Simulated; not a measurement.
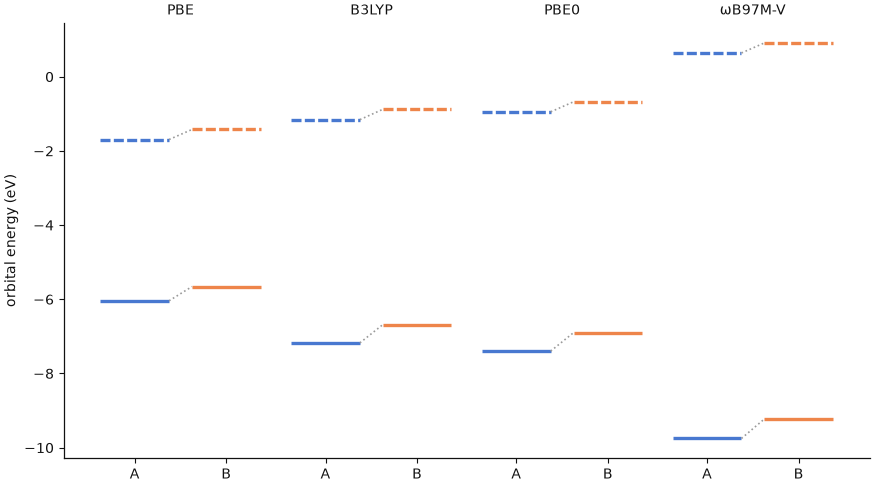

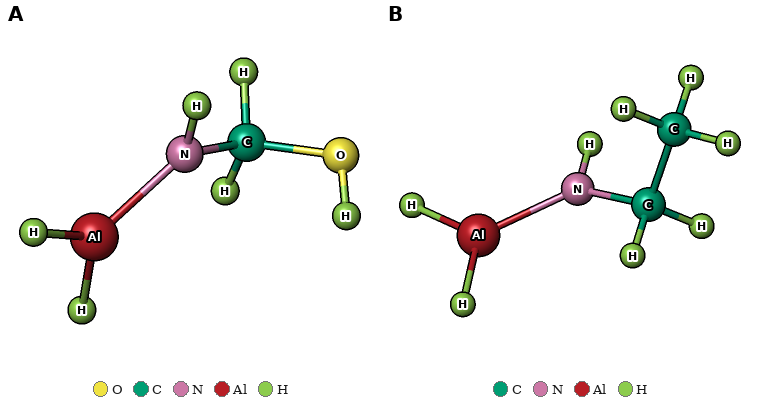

One change: A, CH₆AlNO (SMILES OC[NH][AlH2]), becomes B, C₂H₈AlN (SMILES CC[NH][AlH2]). OH on C is replaced by CH₃. HOMO (solid) and LUMO (dashed) computed in def2-TZVPP at PBE0-D4/def2-TZVP geometries, both minima by their frequencies, gas phase. Empty levels above zero depend strongly on the basis.

What does the change do to HOMO and LUMO?

PBE: the HOMO rises by 0.38 eV, the LUMO rises by 0.27 eV, and the separation goes from 4.35 to 4.23 eV. B3LYP: the HOMO rises by 0.49 eV, the LUMO rises by 0.28 eV, and the separation goes from 6.02 to 5.80 eV. PBE0: the HOMO rises by 0.50 eV, the LUMO rises by 0.27 eV, and the separation goes from 6.45 to 6.22 eV. ωB97M-V: the HOMO rises by 0.52 eV, the LUMO rises by 0.27 eV, and the separation goes from 10.39 to 10.14 eV.

Do the functionals agree on the effect?

They agree on the direction for both levels; the HOMO shift lies between 0.38 and 0.52 eV and the LUMO shift between 0.27 and 0.28 eV, while the separations themselves differ by up to 6.0 eV between functionals.

Known limits of this run: one conformer of each flexible molecule.
